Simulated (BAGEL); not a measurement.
# [Si5]2− ([Si5]2-): HF/3-21G (density fitting with qzvpp-jkfit)

Aim: the vertical ionisation energy of [Si5]2− ([Si5]2-) at HF/3-21G (density fitting with qzvpp-jkfit), from 2 runs. 

The calculation is run with BAGEL 1.2.2.

2 further runs of the same task are left out: 2 that didn't finish.

## Step 1: Starting point

[Si5]2− has 5 atoms, charge -2, and is taken as a singlet. Geometry: relaxed at GFN2-xTB.

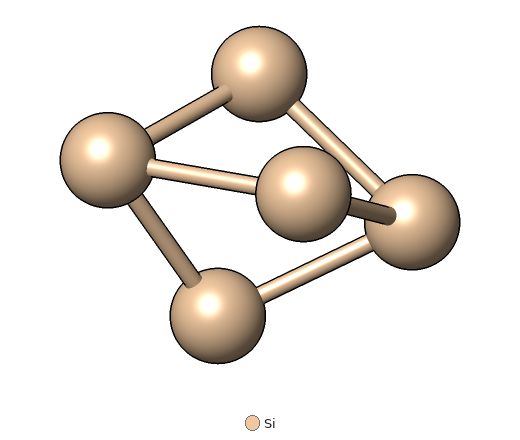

Viewed from a chosen angle; silicon light orange.

## Step 2: A single-point energy at HF/3-21G (density fitting with qzvpp-jkfit)

File hf.json:

```json
{ "bagel": [

{
  "title": "molecule",
  "basis": "3-21g",
  "df_basis": "qzvpp-jkfit",
  "angstrom": "true",
  "geometry": [
    { "atom": "Si", "xyz": [   -0.144880,   -1.263480,    1.152230 ] },
    { "atom": "Si", "xyz": [   -1.094170,    0.740080,    0.655340 ] },
    { "atom": "Si", "xyz": [   -0.382610,   -0.927550,   -1.081820 ] },
    { "atom": "Si", "xyz": [    1.425260,    0.182130,    0.413740 ] },
    { "atom": "Si", "xyz": [    0.196390,    1.268810,   -1.139500 ] }
  ]
},
{
  "title": "hf",
  "charge": -2
},
{
  "title": "print",
  "file": "orbitals.molden",
  "orbitals": "true"
}

]}
```

The run is started by

```
$ BAGEL_NUM_THREADS=1 BAGEL hf.json > hf.out
```

Log:

```text
* using 1 threads per process

  ===============================================================
  ===============================================================

  *** Geometry ***

  { "atom" : "Si", "xyz" : [     -0.273784,     -2.387631,      2.177399 ] },
  { "atom" : "Si", "xyz" : [     -2.067682,      1.398549,      1.238413 ] },
  { "atom" : "Si", "xyz" : [     -0.723028,     -1.752815,     -2.044344 ] },
  { "atom" : "Si", "xyz" : [      2.693351,      0.344176,      0.781855 ] },
  { "atom" : "Si", "xyz" : [      0.371123,      2.397703,     -2.153343 ] },

  Number of auxiliary basis functions:      640

  Since a DF basis is specified, we compute 2- and 3-index integrals:
    o Being stored without compression. Storage requirement is 0.022 GB

  Number of basis functions:       65
  Number of electrons      :       70

    * METHOD: MOLECULE                             0.30

  *** RHF ***

  === Nuclear Repulsion ===
   425.9273082477

      * DIIS with orbital gradients will be used.

  === RHF iteration (3-21g) ===
      0      -1436.78799532          0.00365956           0.12
      1      -1436.81980423          0.00152798           0.12
      2      -1436.82435007          0.00063235           0.12
      3      -1436.82537810          0.00032664           0.12
      4      -1436.82554009          0.00013744           0.12
      5      -1436.82559318          0.00004402           0.12
      6      -1436.82560030          0.00001293           0.12
      7      -1436.82560085          0.00000384           0.12
      8      -1436.82560088          0.00000151           0.12
      9      -1436.82560089          0.00000074           0.12
     10      -1436.82560089          0.00000021           0.12
     11      -1436.82560089          0.00000009           0.12
     12      -1436.82560089          0.00000006           0.12
     13      -1436.82560089          0.00000002           0.12
     14      -1436.82560089          0.00000001           0.12
    * SCF iteration converged.

    * Permanent dipole moment:
           (   -0.041027,    -0.004136,    -0.010314) a.u.

    * METHOD: HF                                   1.97

    * METHOD: PRINT                                0.01

  ===============================================================
```

Wall time 2.5 s (1 thread of Arm Neoverse V2, shared host); peak memory 0.14 GiB.

## Step 3: Doublet [Si5]− at the same level

File hf.json:

```json
{ "bagel" : [

{
  "title" : "molecule",
  "basis" : "3-21g",
  "df_basis" : "qzvpp-jkfit",
  "angstrom" : true,
  "geometry" : [
    { "atom" : "Si", "xyz" : [      -0.144880,      -1.263480,       1.152230 ] },
    { "atom" : "Si", "xyz" : [      -1.094170,       0.740080,       0.655340 ] },
    { "atom" : "Si", "xyz" : [      -0.382610,      -0.927550,      -1.081820 ] },
    { "atom" : "Si", "xyz" : [       1.425260,       0.182130,       0.413740 ] },
    { "atom" : "Si", "xyz" : [       0.196390,       1.268810,      -1.139500 ] }
  ]
},

{ "title" : "uhf", "charge" : -1, "nopen" : 1 },

{ "title" : "print", "file" : "orbitals.molden", "orbitals" : true }

]}
```

The run is started by

```
$ BAGEL_NUM_THREADS=1 BAGEL hf.json > hf.out
```

Log:

```text
* using 1 threads per process

  ===============================================================
  ===============================================================

  *** Geometry ***

  { "atom" : "Si", "xyz" : [     -0.273784,     -2.387631,      2.177399 ] },
  { "atom" : "Si", "xyz" : [     -2.067682,      1.398549,      1.238413 ] },
  { "atom" : "Si", "xyz" : [     -0.723028,     -1.752815,     -2.044344 ] },
  { "atom" : "Si", "xyz" : [      2.693351,      0.344176,      0.781855 ] },
  { "atom" : "Si", "xyz" : [      0.371123,      2.397703,     -2.153343 ] },

  Number of auxiliary basis functions:      640

  Since a DF basis is specified, we compute 2- and 3-index integrals:
    o Being stored without compression. Storage requirement is 0.022 GB

  Number of basis functions:       65
  Number of electrons      :       70

    * METHOD: MOLECULE                             0.28

  *** Open-shell HF ***

  === Nuclear Repulsion ===
   425.9273082477

      * DIIS with orbital gradients will be used.

  === UHF iteration (3-21g) ===
      0      -1436.87794714          0.00730142           0.20
      1      -1436.90253713          0.00243095           0.19
      2      -1436.90666650          0.00140868           0.19
      3      -1436.90764567          0.00086515           0.19
      4      -1436.90814892          0.00024269           0.19
      5      -1436.90821211          0.00011160           0.20
      6      -1436.90824551          0.00002625           0.20
      7      -1436.90825265          0.00001782           0.20
      8      -1436.90825691          0.00001423           0.19
      9      -1436.90826144          0.00001009           0.19
     10      -1436.90826509          0.00000670           0.19
     11      -1436.90826647          0.00000344           0.19
     12      -1436.90826673          0.00000156           0.20
     13      -1436.90826676          0.00000093           0.19
     14      -1436.90826676          0.00000048           0.21
     15      -1436.90826676          0.00000037           0.20
     16      -1436.90826676          0.00000023           0.20
     17      -1436.90826676          0.00000022           0.21
     18      -1436.90826676          0.00000017           0.21
     19      -1436.90826676          0.00000015           0.21
     20      -1436.90826677          0.00000011           0.20
     21      -1436.90826677          0.00000009           0.20
     22      -1436.90826677          0.00000005           0.21
     23      -1436.90826677          0.00000004           0.21
     24      -1436.90826677          0.00000003           0.21
     25      -1436.90826677          0.00000002           0.20
     26      -1436.90826677          0.00000002           0.21
     27      -1436.90826677          0.00000001           0.21
     28      -1436.90826677          0.00000001           0.20
     29      -1436.90826677          0.00000001           0.20
    * SCF iteration converged.

    * S^2 (UHF) is 0.7921

    * Permanent dipole moment:
           (   -0.061493,    -0.004495,    -0.017166) a.u.

    * METHOD: UHF                                  6.19

    * METHOD: PRINT                                0.01

  ===============================================================
```

It took 6.9 s on 1 thread of Arm Neoverse V2, shared host; peak memory 0.14 GiB.

## Step 4: What came out

Level: HF/3-21G (density fitting with qzvpp-jkfit).

| quantity | value |
| --- | --- |
| singlet [Si5]2−: total energy | -1436.82560 Eh |
| singlet [Si5]2−: HOMO energy | 1.54 eV |
| singlet [Si5]2−: LUMO energy | 9.63 eV |
| singlet [Si5]2−: HOMO–LUMO gap (to an unbound level, set by the basis) | 8.09 eV |
| doublet [Si5]−: total energy | -1436.90827 Eh |
| doublet [Si5]−: ⟨S²⟩ | 0.792 |
| vertical detachment energy (to the doublet anion) | -2.249 eV |

In words: The species is unbound against losing an electron at this level, by 2.25 eV (−52 kcal/mol); missing correlation or diffuse functions can give that sign where the real anion is bound. The HOMO (singlet [Si5]2−) lies at positive energy, 1.54 eV: the electron is unbound at this level or held by a compact basis; values depend on the basis.
